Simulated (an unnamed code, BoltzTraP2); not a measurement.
## Carriers in GeBr2 (invented, fluorite type)

Wanted: the gap, valleys, effective masses and constant-relaxation-time transport of GeBr2 (invented, fluorite type).

Program: the unnamed code. Level of theory: DFT PBE, scalar-relativistic, plane waves, PAW. Results are calculated unless marked as measured.

## (1) The structure

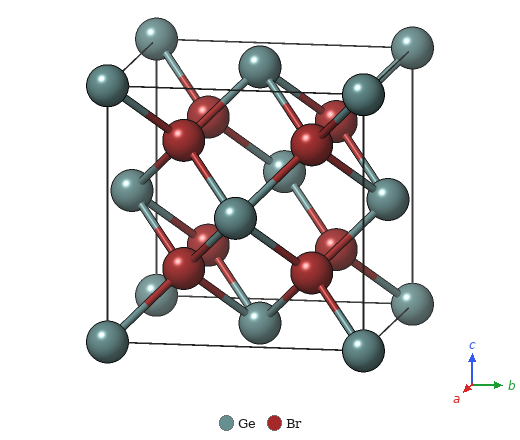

Start, viewed slightly off an axis; germanium teal, bromine red. This picture shows the conventional cell, with its axes. Some periodic images of atoms are drawn too.

Coordinates:

```cif
data_structure
_symmetry_space_group_name_H-M 'Fm-3m'
_symmetry_Int_Tables_number 225
_cell_length_a 6.4608
_cell_length_b 6.4608
_cell_length_c 6.4608
_cell_angle_alpha 90.000
_cell_angle_beta 90.000
_cell_angle_gamma 90.000
_cell_volume 269.68
loop_
_atom_site_label
_atom_site_type_symbol
_atom_site_symmetry_multiplicity
_atom_site_Wyckoff_symbol
_atom_site_fract_x
_atom_site_fract_y
_atom_site_fract_z
_atom_site_occupancy
Ge1 Ge 4 a 0.00000 0.00000 0.00000 1
Br1 Br 8 c 0.25000 0.75000 0.75000 1
```

## (2) A first look on a coarse mesh

A cheap first run: it tells metal from semiconductor and sets the mesh and the occupations of what follows.

Input file input.yaml:

```yaml
crystal:
  lattice:
    - [0.0, 3.23039, 3.23039]
    - [3.23039, 0.0, 3.23039]
    - [3.23039, 3.23039, 0.0]
  atoms:
    - { symbol: Ge, position: [0.0, 0.0, 0.0] }
    - { symbol: Br, position: [0.25, 0.25, 0.25] }
    - { symbol: Br, position: [0.75, 0.75, 0.75] }
kpoints:
  mp_grid: { grid: [6, 6, 6] }
hamiltonian:
  xc: pbe
scf:
  occupations: { method: gaussian, width: 0.1 }
output:
  forces: true
  stress: true
  eigenvalues: true
```

On the command line:

```sh
$ dft run input.yaml --threads 2 --pin off --max-ram 5120MiB --backend cpu --events-out ev --progress --plain --runs-dir out
```

Numbers of over 12 decimals in the logs are rounded to 6 here.

The log of the run:

```text
Engine: dft, aarch64-unknown-linux-gnu
Pseudopotentials: kind: paw
Pseudopotential: Ge, paw, valence charge 14, recommended cutoff 420 eV (normal), Ge.paw
Pseudopotential: Br, paw, valence charge 7, recommended cutoff 420 eV (normal), Br.paw
Functional definition: PBE
  parameter kappa = 0.804
  parameter beta = 0.066725
  exchange = pbe_x(kappa = kappa, mu = beta*pi^2/3)
  correlation = pbe_c(beta = beta)
Crystal: 3 atoms, lattice volume = 67.421 Å³
Basis set: ecut = 420 eV, 1363 PW (Γ), exchange–correlation on 64×64×64 points (8 copies of the dense FFT grid, shifted against one another)
Bands: 18, of which v1, the nominal top of the filled ones, is band 14 counted from 1 (13 counted from 0)
Symmetry: 48 space group operations
Space group: Fm-3m (ITA 225), of the structure as read, at distance tolerance 4.1e-5 Å
k-points: 16 of 216
Non-local potential: Ge, projectors of the file, l = 0: 2, l = 1: 2, l = 2: 3, l = 3: 1
Non-local potential: Br, projectors of the file, l = 0: 2, l = 1: 2, l = 2: 2
PAW form: soft (Blöchl's): semilocal exchange-correlation on the pseudo side does not see the compensation charge
PAW one-centre angular grid: Ge, 590 points (default); XC on 64 Gauss nodes
PAW one-centre angular grid: Br, 110 points (default); XC on 64 Gauss nodes
Initial density: superposition of atomic densities (neutral atoms: chi_scale 0, normalization atom), corrected by the library's trained network
Initial wavefunctions: pseudopotential atomic-orbital guess
Functional: x = pbe(κ = 0.804, μ = 0.219515), c = pbe(β = 0.066725)
SCF iter   1: F=—  HF=-9861.777101 eV  |F-HF|=—  |Δ(HF+E_count)|=         —  Δρ=1.14e-3  dr2=4.38e-4  ethr=1.77e-3  ⟨swp⟩=6.7  Hψ=1513  notcnv=0
preconditioner: auto → none  [insulator: Δε(μ)=1.453 eV  Ē_g=10.527 eV  σ=0.100 eV  W_gap=1.00  n_scr=14 (ndim 8)  ℏωp=19.2 eV  f_vac=0.045  D(μ)=0.00/eV (n_scr^D=0)  ε∞_Penn≈4.3]
SCF iter   2: F=—  HF=-9861.776394 eV  |F-HF|=—  |Δ(HF+E_count)|=   7.07e-4  Δρ=4.83e-4  dr2=6.22e-5  ethr=1.57e-6  ⟨swp⟩=3.0  Hψ=767  notcnv=0
SCF iter   3: F=—  HF=-9861.776663 eV  |F-HF|=—  |Δ(HF+E_count)|=   2.69e-4  Δρ=2.55e-4  dr2=1.81e-5  ethr=2.22e-7  ⟨swp⟩=2.0  Hψ=499  notcnv=0
SCF iter   4: F=—  HF=-9861.776794 eV  |F-HF|=—  |Δ(HF+E_count)|=   1.31e-4  Δρ=5.80e-5  dr2=1.47e-6  ethr=6.47e-8  ⟨swp⟩=2.6  Hψ=526  notcnv=0
SCF iter   5: F=—  HF=-9861.776799 eV  |F-HF|=—  |Δ(HF+E_count)|=   4.86e-6  Δρ=3.54e-5  dr2=1.58e-6  ethr=5.25e-9  ⟨swp⟩=2.2  Hψ=515  notcnv=0
SCF iter   6: F=-9861.776798 eV  HF=-9861.776798 eV  |F-HF|=3.70e-8  |Δ(HF+E_count)|=   3.81e-7  Δρ=9.11e-6  dr2=3.86e-8  ethr=3.57e-10  ⟨swp⟩=5.2  Hψ=1442  notcnv=0
SCF 1 converged in 6 iterations: F = -9861.776798 eV  dr2 = 3.86e-8
  greatest PAW one-centre occupation: 0.999 electrons in one spin orbital (limit 2), on the Ge atom at site 0 (counted from 0), in its partial waves of l = 2
SCF converged after 6 iterations
Free energy (F): -9861.776798 eV
Harris-Foulkes:  -9861.776798 eV  (|F-HF|=3.70e-8)
Internal energy: -9861.776798 eV  (E = F + TS)
E sigma→0 (E₀):  -9861.776798 eV
Fermi energy:    7.874280 eV
--- Per-component energies (eV) ---
  E_band       = -152.494572
  E_kinetic    = 382.381813
  E_local      = -2935.878996  (includes V_loc(G=0)·N_el)
  E_nonlocal   = 553.953041
  E_hartree    = 1221.748308
  E_xc         = -606.748945
  E_vxc        = -274.393162  (∫ρ·V_xc dr)
  E_paw        = -6505.764129  (= ΣΔE_a)
  E_vpaw       = -322.059750  (= ΣTr[D̂ρ^β])
  E_aug_tail   = 0.000269  (compensation charges beyond the density's cutoff)
  E_ewald      = -1971.468159
  E_smearing   = -0.000000  (= −TS)
  E_closure    = -0.000000  (closes the sum)
  Σ components = -9861.776798   (vs F -9861.776798, Δ=0.00e0)
--- Forces (eV/Å), atoms counted from 1 ---
  atom   1  Ge    -0.00000000     0.00000000     0.00000000
  atom   2  Br     0.00000000    -0.00000000    -0.00000000
  atom   3  Br     0.00000000    -0.00000000    -0.00000000
  max |Σ_I F_I| component: 1.85e-16 eV/Å
--- Stress (GPa, compression-positive) ---
       15.011615       0.000000       0.000000
       -0.000000      15.011615       0.000000
       -0.000000      -0.000000      15.011615
  P = ⅓ Tr σ = 15.0116 GPa (150.116 kbar)
--- Band table (eV; the first three rows and the last of 16) ---
  k-point 0: bands = [... 10 lower, 3.3363, 5.0190, 5.0190, 5.0190, 8.9742, 8.9742, 8.9742, 13.6352]
  k-point 1: bands = [... 10 lower, 3.2848, 4.8354, 4.8354, 6.0854, 9.2691, 9.3131, 9.3131, 14.3240]
  k-point 2: bands = [... 10 lower, 3.3622, 4.4263, 4.4263, 6.9037, 10.2509, 10.2509, 10.9133, 15.1559]
  k-point 15: bands = [... 10 lower, 4.7029, 5.6277, 6.5889, 6.9067, 10.7122, 10.9004, 11.7789, 14.7386]
```

Run time: 1.4 s. Hardware: 2 threads of Arm Neoverse V1, shared host; peak memory 0.3 GiB; 2.1 s of CPU time.

Reading the cycles: dr2 is the Hartree energy of the density residual (eV), the measure of convergence; HF is the Harris–Foulkes estimate of the energy, which meets the free energy F at convergence.

Numbers from this step:

```
free energy                         : -9861.7768 eV
pressure                            : 15.01 GPa
energy per atom                     : -3287.2589 eV
volume per atom                     : 22.47 Å³
VBM k                               : 0, 0, -0.5
CBM k                               : 0, 0.1667, 0.1667
gap on the ground-state mesh        : 1.450 eV
direct gap on the ground-state mesh : 2.439 eV
```

The cell starts compressed (15.0 GPa), and the mesh shows a gap of 1.45 eV.

## (3) Rough relaxation

The start is far from rest, so a rough relaxation on the coarse mesh comes first.

Changes to input.yaml since step 2:

```diff
@@ -19 +19,6 @@
   eigenvalues: true
+relax:
+  adjacent_minimum: "off"
+  f_tol: 0.05
+  max_steps: 80
+  cell: { stress_tol: 0.5 }
```

The log of the run:

```text
[...]
Crystal: 3 atoms, lattice volume = 67.421 Å³
Basis set: ecut = 420 eV, 1363 PW (Γ), exchange–correlation on 64×64×64 points (8 copies of the dense FFT grid, shifted against one another)
Bands: 18, of which v1, the nominal top of the filled ones, is band 14 counted from 1 (13 counted from 0)
Symmetry: 48 space group operations
[...]
k-points: 16 of 216
[...]
SCF iter   1: F=—  HF=-9861.777101 eV  |F-HF|=—  |Δ(HF+E_count)|=         —  Δρ=1.14e-3  dr2=4.38e-4  ethr=1.77e-3  ⟨swp⟩=6.7  Hψ=1513  notcnv=0
[...]
SCF iter   6: F=-9861.776798 eV  HF=-9861.776798 eV  |F-HF|=3.70e-8  |Δ(HF+E_count)|=   3.81e-7  Δρ=9.11e-6  dr2=3.86e-8  ethr=3.57e-10  ⟨swp⟩=5.2  Hψ=1442  notcnv=0
SCF 1 converged in 6 iterations: F = -9861.776798 eV  dr2 = 3.86e-8
[...]
relax step   1: F+E_penalty+E_count = -9861.77679812 eV  Δ(F+E_penalty+E_count) = +0.000e0 eV  max|allowed force component| = 1.542e-17 eV/Å  Δτ_max = 0.0000 Å  P = +15.012 GPa  Ω = 67.421 Å³  (6 SCF iters, dr2 threshold 1.00e-7 eV, accepted)
Crystal: 3 atoms, lattice volume = 77.770 Å³
Basis set: ecut = 420 eV, 1471 PW (Γ), exchange–correlation on 64×64×64 points (8 copies of the dense FFT grid, shifted against one another)
[...]
iter 1 solved again at ethr=2.96e-4 eV; its pass at ethr=3.10e-3 eV (dr2=8.30e-2 eV) is discarded
[...]
SCF iter   6: F=-9862.368384 eV  HF=-9862.368384 eV  |F-HF|=1.05e-8  |Δ(HF+E_count)|=   4.72e-7  Δρ=5.34e-6  dr2=1.65e-8  ethr=1.07e-9  ⟨swp⟩=6.9  Hψ=1519  notcnv=0
SCF 2 converged in 6 iterations: F = -9862.368384 eV  dr2 = 1.65e-8
[...]
relax step   2: F+E_penalty+E_count = -9862.36838368 eV  Δ(F+E_penalty+E_count) = -5.916e-1 eV  max|allowed force component| = 3.516e-16 eV/Å  Δτ_max = 0.0000 Å  P = +4.478 GPa  Ω = 77.770 Å³  energy of the carried Pulay correction = -1.178e-3 eV  (6 SCF iters, dr2 threshold 3.00e-7 eV, accepted)
Crystal: 3 atoms, lattice volume = 83.187 Å³
Basis set: ecut = 420 eV, 1639 PW (Γ), exchange–correlation on 64×64×64 points (8 copies of the dense FFT grid, shifted against one another)
[...]
SCF iter   5: F=-9862.459371 eV  HF=-9862.459371 eV  |F-HF|=1.37e-7  |Δ(HF+E_count)|=   5.81e-6  Δρ=1.63e-5  dr2=1.38e-7  ethr=1.07e-9  ⟨swp⟩=5.7  Hψ=1587  notcnv=0
SCF 3 converged in 5 iterations: F = -9862.459371 eV  dr2 = 1.38e-7
relax step   3: F+E_penalty+E_count = -9862.45937056 eV  Δ(F+E_penalty+E_count) = -9.099e-2 eV  max|allowed force component| = 3.516e-16 eV/Å  Δτ_max = 0.0000 Å  P = +1.113 GPa  Ω = 83.187 Å³  energy of the carried Pulay correction = -1.731e-3 eV  (5 SCF iters, dr2 threshold 3.00e-7 eV, accepted)
[...]
relax step   4: F+E_penalty+E_count = -9862.46666676 eV  Δ(F+E_penalty+E_count) = -7.296e-3 eV  max|allowed force component| = 3.331e-16 eV/Å  Δτ_max = 0.0000 Å  P = +0.128 GPa  Ω = 85.148 Å³  energy of the carried Pulay correction = -1.921e-3 eV  (5 SCF iters, dr2 threshold 3.00e-7 eV, accepted)
Basis set: ecut = 420 eV, 1687 PW (Γ), exchange–correlation on 72×72×72 points (8 copies of the dense FFT grid, shifted against one another)
[...]
SCF iter   6: F=-9862.471801 eV  HF=-9862.471801 eV  |F-HF|=2.54e-8  |Δ(HF+E_count)|=   2.39e-7  Δρ=2.05e-6  dr2=2.51e-9  ethr=1.07e-11  ⟨swp⟩=4.9  Hψ=1429  notcnv=0
SCF 5 converged in 6 iterations: F = -9862.471801 eV  dr2 = 2.51e-9
relax step   5: F+E_penalty+E_count = -9862.47180117 eV  Δ(F+E_penalty+E_count) = -5.134e-3 eV  max|allowed force component| = 3.485e-16 eV/Å  Δτ_max = 0.0000 Å  P = +0.264 GPa  Ω = 85.148 Å³  stress off target by 2.64e-1 GPa  SCF on the basis re-selected at this cell (its energy is not comparable with the rows above)  (6 SCF iters)
basis re-selected at this cell: Δ(F+E_penalty+E_count) = -5.134e-3 eV, ΔP = +0.135 GPa vs the last step (what re-selecting the basis moved, of the pressure what is left beyond the Pulay correction that the steps carried, after the strain that the cell walked since its last selection, with what the two solves' SCF thresholds leave and, on support functions, any second-order correction that the steps lacked; it is no measure of the basis error at this ecutwfc). The dense FFT grid was sized anew with the basis: this SCF ran on 36×36×36 points, the steps before it on 32×32×32, so part of this shift can come from that change (see relax.cell in the input reference). [rest of the remark cut]
SCF converged after 6 iterations
Free energy (F): -9862.471801 eV
[...]
Internal energy: -9862.471801 eV  (E = F + TS)
E sigma→0 (E₀):  -9862.471801 eV
Fermi energy:    4.910119 eV
[...]
--- Stress (GPa, compression-positive) ---
        0.263521       0.000000      -0.000000
       -0.000000       0.263521      -0.000000
        0.000000       0.000000       0.263521
  P = ⅓ Tr σ = 0.2635 GPa (2.635 kbar)
--- Band table (eV; the first three rows and the last of 16) ---
  k-point 0: bands = [... 10 lower, 1.4211, 2.6191, 2.6191, 2.6191, 6.1880, 6.1880, 6.1880, 11.1117]
  k-point 1: bands = [... 10 lower, 1.3863, 2.5002, 2.5002, 3.2111, 6.3330, 6.4427, 6.4427, 11.7209]
  k-point 2: bands = [... 10 lower, 1.3497, 2.2369, 2.2369, 3.6387, 7.0625, 7.0625, 7.2543, 12.1293]
  k-point 15: bands = [... 10 lower, 2.3392, 2.6474, 3.6880, 3.8984, 6.9786, 7.7615, 7.9344, 11.2961]
--- Relaxed structure (4 steps of the walk, 4 accepted, 1 SCFs on fresh bases) ---
  F+E_penalty+E_count = -9862.47180117 eV   max|allowed force component| = 3.485e-16 eV/Å   (the final SCF, on the basis selected at the relaxed cell)
  cell:  # Å, volume = 85.1481 Å³
    - [0, 3.491791, 3.491791]
    - [3.491791, 0, 3.491791]
    - [3.491791, 3.491791, 0]
  atoms:
    - { symbol: Ge, position: [0, 0, 0] }
    - { symbol: Br, position: [0.25, 0.25, 0.25] }
    - { symbol: Br, position: [0.75, 0.75, 0.75] }
```

Run time: 4.5 s. Hardware: 2 threads; peak memory 0.34 GiB.

Step by step:

```tsv
step	energy less that of the first step (eV)	largest force component (eV/Å)	pressure (GPa)	volume (Å³)
1	0.0000	0.0000	15.01	67.42
2	-0.5916	0.0000	4.48	77.77
3	-0.6826	0.0000	1.11	83.19
4	-0.6899	0.0000	0.13	85.15
5*	-0.6950	0.0000	0.26	85.15
```

Relaxation steps marked * repeat the geometry before them on a plane-wave basis chosen anew for their cell, so energy and pressure can jump there.

Forces are held to the 48 operations that the run works with; a distortion that breaks them can't arise in this run.

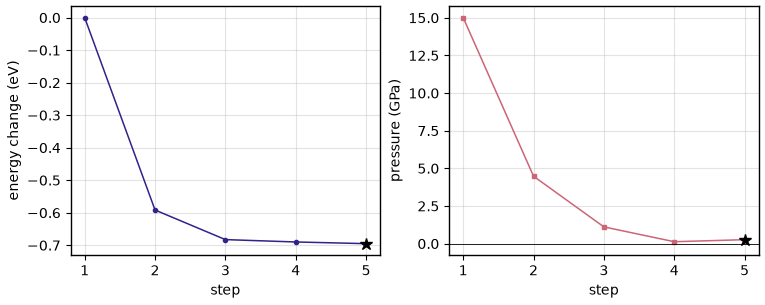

Energy and pressure along the relaxation. Stars mark steps on a basis chosen anew.

```tsv
conventional cell, symmetrised	before	after	change
a (Å)	6.461	6.984	+8.1 %
b (Å)	6.461	6.984	+8.1 %
c (Å)	6.461	6.984	+8.1 %
volume (Å³/atom)	22.47	28.38	+26.3 %
```

Final coordinates:

```
Ge Br
1.0
     0.00000    3.49179    3.49179
     3.49179    0.00000    3.49179
     3.49179    3.49179    0.00000
Ge Br
1 2
Direct
  0.00000 0.00000 0.00000
  0.25000 0.25000 0.25000
  0.75000 0.75000 0.75000
```

Numbers from this step:

```
free energy                         : -9862.4718 eV
pressure                            : 0.2635 GPa
energy per atom                     : -3287.4906 eV
volume per atom                     : 28.38 Å³
VBM k                               : 0, -0.5, -0.5
CBM k                               : 0, 0.3333, 0.3333
gap on the ground-state mesh        : 1.840 eV
direct gap on the ground-state mesh : 2.019 eV
```

The relaxation ends with a pressure of 0.26 GPa.

## (4) Relaxing the structure

Band edges move by tens of meV for each per cent of volume, so cell and ions are relaxed before anything is read from the bands.

Input file input.yaml:

```yaml
crystal:
  lattice:
    - [0.0, 3.4917910873, 3.4917910873]
    - [3.4917910873, 0.0, 3.4917910873]
    - [3.4917910873, 3.4917910873, 0.0]
  atoms:
    - { symbol: Ge, position: [0.0, 0.0, 0.0] }
    - { symbol: Br, position: [0.25, 0.25, 0.25] }
    - { symbol: Br, position: [0.75, 0.75, 0.75] }
kpoints:
  mp_grid: { grid: [8, 8, 8] }
hamiltonian:
  xc: pbe
scf:
  occupations: { method: gaussian, width: 0.02 }
output:
  forces: true
  stress: true
  eigenvalues: true
relax:
  adjacent_minimum: "off"
  f_tol: 0.005
  max_steps: 80
  cell: { stress_tol: 0.05 }
```

The log of the run:

```text
[...]
Crystal: 3 atoms, lattice volume = 85.148 Å³
Basis set: ecut = 420 eV, 1687 PW (Γ), exchange–correlation on 72×72×72 points (8 copies of the dense FFT grid, shifted against one another)
Bands: 18, of which v1, the nominal top of the filled ones, is band 14 counted from 1 (13 counted from 0)
Symmetry: 48 space group operations
[...]
k-points: 29 of 512
[...]
k-point 28: bands = [... 10 lower, 1.4386, 2.6856, 3.6650, 3.7612, 7.4255, 7.4255, 7.5162, 11.3551]
--- Relaxed structure (2 steps of the walk, 2 accepted, 1 SCFs on fresh bases) ---
[...]
cell:  # Å, volume = 85.7505 Å³
    - [0, 3.500007, 3.500007]
    - [3.500007, 0, 3.500007]
    - [3.500007, 3.500007, 0]
  atoms:
    - { symbol: Ge, position: [0, 0, 0] }
    - { symbol: Br, position: [0.250000, 0.25, 0.25] }
    - { symbol: Br, position: [0.750000, 0.750000, 0.750000] }
[key lines of the parts left out:]
SCF converged after 6 iterations
Free energy (F): -9862.472443 eV
Fermi energy:    4.804480 eV
P = ⅓ Tr σ = -0.0035 GPa (-0.035 kbar)
```

The job ended after 5.2 s (2 threads; peak memory 0.37 GiB).

Step by step:

```tsv
step	energy less that of the first step (eV)	largest force component (eV/Å)	pressure (GPa)	volume (Å³)
1	0.0000	0.0000	0.26	85.15
2	-0.0004	0.0000	0.00	85.75
3*	-0.0005	0.0000	0.00	85.75
```

Relaxation steps marked * repeat the geometry before them on a plane-wave basis chosen anew for their cell, so energy and pressure can jump there.

The run keeps the 48 symmetry operations that it works with, so distortions that break them were not tested.

```tsv
conventional cell, symmetrised	before	after	change
a (Å)	6.984	7.000	+0.2 %
b (Å)	6.984	7.000	+0.2 %
c (Å)	6.984	7.000	+0.2 %
volume (Å³/atom)	28.38	28.58	+0.7 %
```

Final coordinates:

```xyz
3
Lattice="0.0000 3.5000 3.5000 3.5000 0.0000 3.5000 3.5000 3.5000 0.0000" Properties=species:S:1:pos:R:3 pbc="T T T"
Ge    0.0000    0.0000    0.0000
Br    1.7500    1.7500    1.7500
Br    5.2500    5.2500    5.2500
```

This step gave:

```yaml
free_energy: -9862.4724 eV
pressure: -0.003548 GPa
energy_per_atom: -3287.4908 eV
volume_per_atom: 28.58 Å³
cbm_k: 0, 0.25, 0.25
gap_on_the_ground_state_mesh: 1.787 eV
direct_gap_on_the_ground_state_mesh: 2.007 eV
```

The cell grew by 0.7 % in volume.

## (5) Tighter thresholds

The runs that follow take small differences, which need a base closer to rest than an ordinary relaxation gives.

input.yaml, the sections that differ from step 4:

```yaml
crystal:
  lattice:
    - [0.0, 3.500006809, 3.500006809]
    - [3.500006809, 0.0, 3.500006809]
    - [3.500006809, 3.500006809, 0.0]
  atoms:
    - { symbol: Ge, position: [0.0, 0.0, 0.0] }
    - { symbol: Br, position: [0.25, 0.25, 0.25] }
    - { symbol: Br, position: [0.75, 0.75, 0.75] }
scf:
  occupations: { method: fixed }
relax:
  adjacent_minimum: "off"
  f_tol: 0.001
  max_steps: 60
  cell: { stress_tol: 0.01 }
# kpoints, hamiltonian, output: as in step 4
```

The log of the run:

```text
[...]
Crystal: 3 atoms, lattice volume = 85.751 Å³
Basis set: ecut = 420 eV, 1687 PW (Γ), exchange–correlation on 72×72×72 points (8 copies of the dense FFT grid, shifted against one another)
Bands: 18, of which v1, the nominal top of the filled ones, is band 14 counted from 1 (13 counted from 0)
Symmetry: 48 space group operations
[...]
k-points: 29 of 512
[...]
--- Relaxed structure (1 steps of the walk, 1 accepted, 1 SCFs on fresh bases) ---
[...]
cell:  # Å, volume = 85.7505 Å³
    - [0.0, 3.500006809, 3.500006809]
    - [3.500006809, 0.0, 3.500006809]
    - [3.500006809, 3.500006809, 0.0]
  atoms:
    - { symbol: Ge, position: [0.0, 0.0, 0.0] }
    - { symbol: Br, position: [0.25, 0.25, 0.25] }
    - { symbol: Br, position: [0.750000, 0.750000, 0.750000] }
[key lines of the parts left out:]
SCF converged after 7 iterations
Free energy (F): -9862.472443 eV
Fermi energy:    3.911033 eV
P = ⅓ Tr σ = -0.0035 GPa (-0.035 kbar)
```

Elapsed: 4.7 s, on 2 threads; peak memory 0.37 GiB; 8.3 s of CPU time.

Little changed from the start: no atom moved by 0.005 Å and no cell edge by 0.1 %.

This step gave:

* pressure: -0.003545 GPa

[end of part 1 of 3]

[Launcher and loader lines and one remark on files are left out of these logs.]

[Logs are printed without paths, hosts, clocks, repeated set-up lines and the standing remarks that a program may print on its own settings, such as how far it seeks lower states.]

[Hosts, paths, dates, database ids (printed as entryN), source tags and the programs' standing remarks are cut or masked in the printed files.]
